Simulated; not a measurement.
Run report: RbLuSe2, geometry relaxation (part 1 of 2)

The run: geometry relaxation of RbLuSe2 (4 atoms in the cell). Method and program: DFT PBE, scalar-relativistic, plane waves, PAW, no spin polarisation.

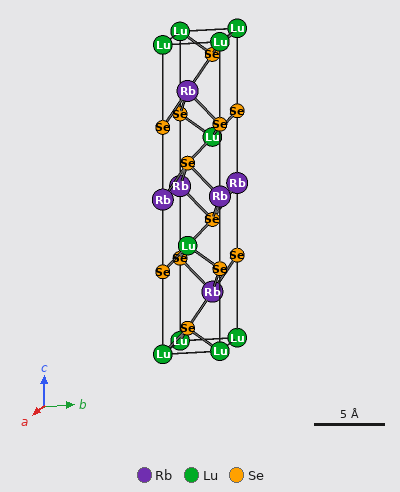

*The starting structure (ball-and-stick view of the cell 3 times as large as that of the calculation, set on its symmetry axes, seen slightly off an axis).*

Near neighbours in the crystal (not all of them lie inside the picture): Rb has 6 Se at 3.34 Å; Lu has 6 Se at 2.87 Å; Se has 3 Lu at 2.87 Å and 3 Rb at 3.34 Å.

Key numbers

| quantity | value |
| --- | --- |
| outcome | converged |
| space group (tolerance 0.01 Å) | R-3m (166) |
| electrons treated | 66 |
| free energy | −28944.6601 eV |
| Fermi energy | 8.593 eV |
| gap on the k-point mesh | 1.99 eV |
| pressure | 0.01 GPa |
| final volume | 120.05 Å³ |
| largest force (length of the vector) at the end | 0.002 eV/Å |
| final cell | a = 8.332 Å, b = 8.332 Å, c = 8.332 Å, α = 28.98°, β = 28.98°, γ = 28.98° |
| hardware | 2 threads of Intel Xeon (Granite Rapids), 32 GiB of memory available, shared host |
| wall time | 45 s (CPU time 89 s) |
| peak memory | 0.73 GiB |

The input
```yaml
crystal:
  lattice:
    - [2.1056057643, 1.2156720548, 7.6441524189]
    - [-2.1056057643, 1.2156720548, 7.6441524189]
    - [0.0, -2.4313441096, 7.6441524189]
  atoms:
    - { symbol: Rb, position: [0.5, 0.5, 0.5] }
    - { symbol: Lu, position: [0.0, 0.0, 0.0] }
    - { symbol: Se, position: [0.2667, 0.2667, 0.2667] }
    - { symbol: Se, position: [0.7333, 0.7333, 0.7333] }
basis:
  ecutwfc: 420
  ecutrho_ratio: 4
kpoints:
  mp_grid: { grid: [10, 10, 10] }
hamiltonian:
  xc: pbe
scf:
  occupations: { method: gaussian, width: 0.05 }
output:
  forces: true
  stress: true
  eigenvalues: true
relax:
  f_tol: 0.01
  max_steps: 60
  cell: { stress_tol: 0.04 }
```

Command:
```bash
dft run input.yaml --threads 2 --pin off --max-ram 2662MiB --backend cpu --events-out ev --progress --plain --runs-dir out
```

What the program printed
```
basis.fft_grid_basis auto: the FFT boxes are laid along the combinations [[1, 0, -1], [0, 1, -1], [0, 0, 1]] of the cell's own vectors, 4.211, 4.211 and 8.022 Å long. The dense box has 30×30×54 points. Along the cell's own vectors, as sized, it would have 54×54×54, 3.24 times as many. Of the 12 symmetry operations that the crystal satisfies within crystal.symmetry.tolerance (time reversal apart; of a slab, those that keep its plane) the dense box along the cell's own vectors carries 12, and the one as laid loses 8 of those. basis.fft_grid_basis: typed keeps the cell's own vectors: state it where this run's energies or levels are differenced outside the engine with another run's, or held beside a run that keeps those vectors.
Engine: dft, x86_64-unknown-linux-gnu
Pseudopotentials: kind: paw
Pseudopotential: Rb, paw, valence charge 9, recommended cutoff 420 eV (normal), Rb.paw
Pseudopotential: Lu, paw, valence charge 25, recommended cutoff 420 eV (normal), Lu.paw
Pseudopotential: Se, paw, valence charge 16, recommended cutoff 420 eV (normal), Se.paw
Functional definition: PBE
  parameter kappa = 0.804
  parameter beta = 0.06672455060314922
  exchange = pbe_x(kappa = kappa, mu = beta*pi^2/3)
  correlation = pbe_c(beta = beta)
Crystal: 4 atoms, lattice volume = 117.402 Å³
Basis set: ecut = 420 eV, 2275 PW (Γ), FFT grids on a1−a3, a2−a3, a3, exchange–correlation on 60×60×108 points (8 copies of the dense FFT grid, shifted against one another)
Bands: 40, of which v1, the nominal top of the filled ones, is band 33 counted from 1 (32 counted from 0)
Symmetry: 12 space group operations
Space group: R-3m (ITA 166), of the structure as read, at distance tolerance 4.9e-5 Å
k-points: 116 of 1000
Non-local potential: Rb, projectors of the file, l = 0: 3, l = 1: 2, l = 2: 2
Non-local potential: Lu, projectors of the file, l = 0: 3, l = 1: 2, l = 2: 2, l = 3: 3
Non-local potential: Se, projectors of the file, l = 0: 2, l = 1: 2, l = 2: 3, l = 3: 1
PAW form: soft (Blöchl's): semilocal exchange-correlation on the pseudo side does not see the compensation charge
PAW one-centre angular grid: Rb, 110 points (default); XC on 64 Gauss nodes
PAW one-centre angular grid: Lu, 590 points (default); XC on 64 Gauss nodes
PAW one-centre angular grid: Se, 590 points (default); XC on 64 Gauss nodes
Initial density: superposition of atomic densities (neutral atoms: chi_scale 0, normalization atom), corrected by the library's trained network
Initial wavefunctions: pseudopotential atomic-orbital guess
Functional: x = pbe(κ = 0.804, μ = 0.2195149727645171), c = pbe(β = 0.06672455060314922)
SCF iter   1: F=—  HF=-28944.611666 eV  |F-HF|=—  |Δ(HF+E_count)|=         —  Δρ=9.48e-4  dr2=1.50e-3  ethr=1.77e-3  ⟨swp⟩=7.9  Hψ=20975  notcnv=0  defer=17
preconditioner: auto → Resta (q_TF=auto, 2.479 Å⁻¹)  ε∞=5.3  [insulator: Δε(μ)=1.996 eV  Ē_g=9.912 eV  σ=0.050 eV  W_gap=1.00  n_scr=30 (ndim 8)  ℏωp=20.6 eV  f_vac=0.093  D(μ)=0.00/eV (n_scr^D=0)  ε∞_Penn≈5.3]
SCF iter   2: F=—  HF=-28944.609021 eV  |F-HF|=—  |Δ(HF+E_count)|=   2.65e-3  Δρ=5.78e-4  dr2=3.99e-4  ethr=2.27e-6  ⟨swp⟩=3.5  Hψ=14051  notcnv=0  defer=162
SCF iter   3: F=—  HF=-28944.608668 eV  |F-HF|=—  |Δ(HF+E_count)|=   3.53e-4  Δρ=3.84e-4  dr2=2.57e-4  ethr=6.05e-7  ⟨swp⟩=3.0  Hψ=8823  notcnv=0  defer=162
SCF iter   4: F=—  HF=-28944.608678 eV  |F-HF|=—  |Δ(HF+E_count)|=   1.02e-5  Δρ=1.36e-4  dr2=1.65e-5  ethr=3.89e-7  ⟨swp⟩=2.0  Hψ=8054  notcnv=0  defer=162
SCF iter   5: F=—  HF=-28944.608664 eV  |F-HF|=—  |Δ(HF+E_count)|=   1.43e-5  Δρ=6.58e-5  dr2=4.44e-6  ethr=2.50e-8  ⟨swp⟩=3.0  Hψ=11152  notcnv=0  defer=162
SCF iter   6: F=—  HF=-28944.608667 eV  |F-HF|=—  |Δ(HF+E_count)|=   2.67e-6  Δρ=2.79e-5  dr2=5.60e-7  ethr=6.73e-9  ⟨swp⟩=2.0  Hψ=8209  notcnv=0  defer=162
SCF iter   7: F=-28944.608666 eV  HF=-28944.608666 eV  |F-HF|=1.31e-8  |Δ(HF+E_count)|=   4.40e-7  Δρ=8.22e-6  dr2=6.45e-8  ethr=1.52e-10  ⟨swp⟩=11.2  Hψ=36592  notcnv=0
SCF 1 converged in 7 iterations: F = -28944.608666 eV  dr2 = 6.45e-8
  greatest PAW one-centre occupation: 1.000 electrons in one spin orbital (limit 2), on the Se atom at site 3 (counted from 0), in its partial waves of l = 2
relax step   1: F+E_penalty+E_count = -28944.60866613 eV  Δ(F+E_penalty+E_count) = +0.000e0 eV  max|allowed force component| = 3.003e-1 eV/Å  Δτ_max = 0.0000 Å  P = +0.426 GPa  Ω = 117.402 Å³  (7 SCF iters, dr2 threshold 1.00e-7 eV, accepted)
Crystal: 4 atoms, lattice volume = 118.741 Å³
Basis set: ecut = 420 eV, 2277 PW (Γ), FFT grids on a1−a3, a2−a3, a3, exchange–correlation on 60×60×108 points (8 copies of the dense FFT grid, shifted against one another)
Initial density: handed on by an earlier stage of this run
Initial wavefunctions: those handed on with the density
iter 1 solved again at ethr=5.20e-5 eV; its pass at ethr=3.10e-3 eV (dr2=3.43e-2 eV) is discarded
SCF iter   1: F=—  HF=-28944.666977 eV  |F-HF|=—  |Δ(HF+E_count)|=         —  Δρ=6.44e-3  dr2=3.47e-2  ethr=5.20e-5  ⟨swp⟩=2.5  Hψ=32269  notcnv=0
preconditioner: auto → Resta (q_TF=auto, 2.474 Å⁻¹)  ε∞=5.3  [insulator: Δε(μ)=2.005 eV  Ē_g=9.903 eV  σ=0.050 eV  W_gap=1.00  n_scr=30 (ndim 8)  ℏωp=20.4 eV  f_vac=0.102  D(μ)=0.00/eV (n_scr^D=0)  ε∞_Penn≈5.3]
SCF iter   2: F=—  HF=-28944.655842 eV  |F-HF|=—  |Δ(HF+E_count)|=   1.11e-2  Δρ=3.22e-3  dr2=7.97e-3  ethr=5.20e-5  ⟨swp⟩=2.2  Hψ=6262  notcnv=0
SCF iter   3: F=—  HF=-28944.654753 eV  |F-HF|=—  |Δ(HF+E_count)|=   1.09e-3  Δρ=6.78e-4  dr2=6.66e-4  ethr=1.21e-5  ⟨swp⟩=2.1  Hψ=9401  notcnv=0
SCF iter   4: F=—  HF=-28944.654861 eV  |F-HF|=—  |Δ(HF+E_count)|=   1.08e-4  Δρ=4.09e-4  dr2=1.92e-4  ethr=1.01e-6  ⟨swp⟩=3.0  Hψ=10267  notcnv=0
SCF iter   5: F=—  HF=-28944.654753 eV  |F-HF|=—  |Δ(HF+E_count)|=   1.08e-4  Δρ=2.18e-4  dr2=7.21e-5  ethr=2.91e-7  ⟨swp⟩=3.6  Hψ=11958  notcnv=0
SCF iter   6: F=—  HF=-28944.654745 eV  |F-HF|=—  |Δ(HF+E_count)|=   7.60e-6  Δρ=5.24e-5  dr2=7.22e-6  ethr=1.09e-7  ⟨swp⟩=3.0  Hψ=9928  notcnv=0
SCF iter   7: F=—  HF=-28944.654747 eV  |F-HF|=—  |Δ(HF+E_count)|=   1.78e-6  Δρ=1.75e-5  dr2=7.35e-7  ethr=1.09e-8  ⟨swp⟩=2.6  Hψ=7808  notcnv=0
SCF iter   8: F=-28944.654747 eV  HF=-28944.654747 eV  |F-HF|=2.27e-8  |Δ(HF+E_count)|=   2.63e-7  Δρ=5.60e-6  dr2=3.85e-8  ethr=6.06e-10  ⟨swp⟩=10.6  Hψ=32677  notcnv=0
SCF 2 converged in 8 iterations: F = -28944.654747 eV  dr2 = 3.85e-8
relax step   2: F+E_penalty+E_count = -28944.65474737 eV  Δ(F+E_penalty+E_count) = -4.608e-2 eV  max|allowed force component| = 1.305e-1 eV/Å  Δτ_max = 0.0653 Å  P = +0.642 GPa  Ω = 118.741 Å³  energy of the carried Pulay correction = -1.382e-4 eV  (8 SCF iters, dr2 threshold 4.00e-7 eV, accepted)
Crystal: 4 atoms, lattice volume = 119.945 Å³
Basis set: ecut = 420 eV, 2289 PW (Γ), FFT grids on a1−a3, a2−a3, a3, exchange–correlation on 60×60×108 points (8 copies of the dense FFT grid, shifted against one another)
iter 1 solved again at ethr=8.66e-6 eV; its pass at ethr=3.10e-3 eV (dr2=5.72e-3 eV) is discarded
SCF iter   1: F=—  HF=-28944.659708 eV  |F-HF|=—  |Δ(HF+E_count)|=         —  Δρ=2.02e-3  dr2=5.51e-3  ethr=8.66e-6  ⟨swp⟩=3.1  Hψ=32600  notcnv=0
preconditioner: auto → Resta (q_TF=auto, 2.470 Å⁻¹)  ε∞=5.2  [insulator: Δε(μ)=1.979 eV  Ē_g=9.886 eV  σ=0.050 eV  W_gap=1.00  n_scr=30 (ndim 8)  ℏωp=20.3 eV  f_vac=0.101  D(μ)=0.00/eV (n_scr^D=0)  ε∞_Penn≈5.2]
SCF iter   2: F=—  HF=-28944.658213 eV  |F-HF|=—  |Δ(HF+E_count)|=   1.50e-3  Δρ=9.71e-4  dr2=1.19e-3  ethr=8.35e-6  ⟨swp⟩=2.2  Hψ=6849  notcnv=0
SCF iter   3: F=—  HF=-28944.658033 eV  |F-HF|=—  |Δ(HF+E_count)|=   1.80e-4  Δρ=2.28e-4  dr2=8.80e-5  ethr=1.81e-6  ⟨swp⟩=2.5  Hψ=9557  notcnv=0
SCF iter   4: F=—  HF=-28944.658058 eV  |F-HF|=—  |Δ(HF+E_count)|=   2.53e-5  Δρ=1.95e-4  dr2=4.49e-5  ethr=1.33e-7  ⟨swp⟩=3.9  Hψ=12075  notcnv=0
SCF iter   5: F=—  HF=-28944.658050 eV  |F-HF|=—  |Δ(HF+E_count)|=   8.47e-6  Δρ=6.92e-5  dr2=1.03e-5  ethr=6.80e-8  ⟨swp⟩=3.0  Hψ=8169  notcnv=0
SCF iter   6: F=—  HF=-28944.658051 eV  |F-HF|=—  |Δ(HF+E_count)|=   1.25e-6  Δρ=3.36e-5  dr2=2.43e-6  ethr=1.57e-8  ⟨swp⟩=2.6  Hψ=10334  notcnv=0
SCF iter   7: F=-28944.658051 eV  HF=-28944.658051 eV  |F-HF|=2.79e-8  |Δ(HF+E_count)|=   2.09e-7  Δρ=1.46e-5  dr2=3.83e-7  ethr=6.06e-10  ⟨swp⟩=9.5  Hψ=38567  notcnv=0
SCF 3 converged in 7 iterations: F = -28944.658051 eV  dr2 = 3.83e-7
relax step   3: F+E_penalty+E_count = -28944.65805108 eV  Δ(F+E_penalty+E_count) = -3.304e-3 eV  max|allowed force component| = 8.288e-2 eV/Å  Δτ_max = 0.0188 Å  P = -0.084 GPa  Ω = 119.945 Å³  energy of the carried Pulay correction = -2.611e-4 eV  (7 SCF iters, dr2 threshold 4.00e-7 eV, accepted)
Crystal: 4 atoms, lattice volume = 120.053 Å³
Basis set: ecut = 420 eV, 2301 PW (Γ), FFT grids on a1−a3, a2−a3, a3, exchange–correlation on 60×60×108 points (8 copies of the dense FFT grid, shifted against one another)
iter 1 solved again at ethr=2.83e-6 eV; its pass at ethr=3.10e-3 eV (dr2=1.87e-3 eV) is discarded
SCF iter   1: F=—  HF=-28944.660114 eV  |F-HF|=—  |Δ(HF+E_count)|=         —  Δρ=1.01e-3  dr2=1.51e-3  ethr=2.83e-6  ⟨swp⟩=3.2  Hψ=28930  notcnv=0
preconditioner: auto → Resta (q_TF=auto, 2.469 Å⁻¹)  ε∞=5.2  [insulator: Δε(μ)=1.990 eV  Ē_g=9.891 eV  σ=0.050 eV  W_gap=1.00  n_scr=30 (ndim 8)  ℏωp=20.3 eV  f_vac=0.102  D(μ)=0.00/eV (n_scr^D=0)  ε∞_Penn≈5.2]
SCF iter   2: F=—  HF=-28944.659723 eV  |F-HF|=—  |Δ(HF+E_count)|=   3.90e-4  Δρ=4.77e-4  dr2=2.54e-4  ethr=2.29e-6  ⟨swp⟩=2.0  Hψ=5403  notcnv=0
SCF iter   3: F=—  HF=-28944.659717 eV  |F-HF|=—  |Δ(HF+E_count)|=   6.20e-6  Δρ=1.07e-4  dr2=1.49e-5  ethr=3.85e-7  ⟨swp⟩=2.9  Hψ=10883  notcnv=0
SCF iter   4: F=—  HF=-28944.659715 eV  |F-HF|=—  |Δ(HF+E_count)|=   2.18e-6  Δρ=7.49e-5  dr2=7.81e-6  ethr=2.25e-8  ⟨swp⟩=3.8  Hψ=11382  notcnv=0
SCF iter   5: F=—  HF=-28944.659715 eV  |F-HF|=—  |Δ(HF+E_count)|=   1.92e-7  Δρ=2.92e-5  dr2=1.53e-6  ethr=1.18e-8  ⟨swp⟩=3.0  Hψ=8760  notcnv=0
SCF iter   6: F=-28944.659715 eV  HF=-28944.659716 eV  |F-HF|=6.16e-8  |Δ(HF+E_count)|=   3.36e-7  Δρ=1.45e-5  dr2=3.76e-7  ethr=6.06e-10  ⟨swp⟩=11.2  Hψ=34438  notcnv=0
SCF 4 converged in 6 iterations: F = -28944.659715 eV  dr2 = 3.76e-7
relax step   4: F+E_penalty+E_count = -28944.65971549 eV  Δ(F+E_penalty+E_count) = -1.664e-3 eV  max|allowed force component| = 2.231e-3 eV/Å  Δτ_max = 0.0098 Å  P = +0.012 GPa  Ω = 120.053 Å³  energy of the carried Pulay correction = -2.721e-4 eV  (6 SCF iters, dr2 threshold 4.00e-7 eV, accepted)
Basis set: ecut = 420 eV, 2301 PW (Γ), FFT grids on a1−a3, a2−a3, a3, exchange–correlation on 60×60×120 points (8 copies of the dense FFT grid, shifted against one another)
Initial wavefunctions: pseudopotential atomic-orbital guess (no wavefunctions were taken with the density)
iter 1 solved again at ethr=6.21e-8 eV; its pass at ethr=3.10e-3 eV (dr2=4.10e-5 eV) is discarded
SCF iter   1: F=—  HF=-28944.653215 eV  |F-HF|=—  |Δ(HF+E_count)|=         —  Δρ=4.41e-4  dr2=8.51e-6  ethr=6.21e-8  ⟨swp⟩=5.8  Hψ=43263  notcnv=0
preconditioner: auto → Resta (q_TF=auto, 2.469 Å⁻¹)  ε∞=5.2  [insulator: Δε(μ)=1.993 eV  Ē_g=9.895 eV  σ=0.050 eV  W_gap=1.00  n_scr=30 (ndim 8)  ℏωp=20.3 eV  f_vac=0.101  D(μ)=0.00/eV (n_scr^D=0)  ε∞_Penn≈5.2]
SCF iter   2: F=—  HF=-28944.658219 eV  |F-HF|=—  |Δ(HF+E_count)|=   5.00e-3  Δρ=2.23e-4  dr2=1.55e-6  ethr=1.29e-8  ⟨swp⟩=2.0  Hψ=7366  notcnv=0
SCF iter   3: F=—  HF=-28944.659909 eV  |F-HF|=—  |Δ(HF+E_count)|=   1.69e-3  Δρ=6.53e-5  dr2=4.89e-7  ethr=2.34e-9  ⟨swp⟩=2.4  Hψ=8607  notcnv=0
SCF iter   4: F=—  HF=-28944.660050 eV  |F-HF|=—  |Δ(HF+E_count)|=   1.41e-4  Δρ=2.20e-5  dr2=1.73e-7  ethr=7.40e-10  ⟨swp⟩=3.0  Hψ=9320  notcnv=0
SCF iter   5: F=—  HF=-28944.660065 eV  |F-HF|=—  |Δ(HF+E_count)|=   1.49e-5  Δρ=4.18e-6  dr2=4.13e-8  ethr=2.62e-10  ⟨swp⟩=3.0  Hψ=10420  notcnv=0
SCF iter   6: F=—  HF=-28944.660065 eV  |F-HF|=—  |Δ(HF+E_count)|=   2.48e-7  Δρ=1.67e-6  dr2=1.00e-8  ethr=6.26e-11  ⟨swp⟩=2.2  Hψ=8028  notcnv=0
SCF iter   7: F=—  HF=-28944.660065 eV  |F-HF|=—  |Δ(HF+E_count)|=   1.61e-8  Δρ=5.55e-7  dr2=3.72e-10  ethr=1.52e-11  ⟨swp⟩=2.1  Hψ=6986  notcnv=0
SCF iter   8: F=-28944.660065 eV  HF=-28944.660065 eV  |F-HF|=8.73e-11  |Δ(HF+E_count)|=  5.24e-10  Δρ=2.03e-7  dr2=2.43e-11  ethr=1.00e-12  ⟨swp⟩=8.2  Hψ=39494  notcnv=0
SCF 5 converged in 8 iterations: F = -28944.660065 eV  dr2 = 2.43e-11
relax step   5: F+E_penalty+E_count = -28944.66006525 eV  Δ(F+E_penalty+E_count) = -3.498e-4 eV  max|allowed force component| = 1.868e-3 eV/Å  Δτ_max = 0.0000 Å  P = +0.013 GPa  Ω = 120.053 Å³  stress off target by 2.24e-2 GPa  SCF on the basis re-selected at this cell (its energy is not comparable with the rows above)  (8 SCF iters)
```
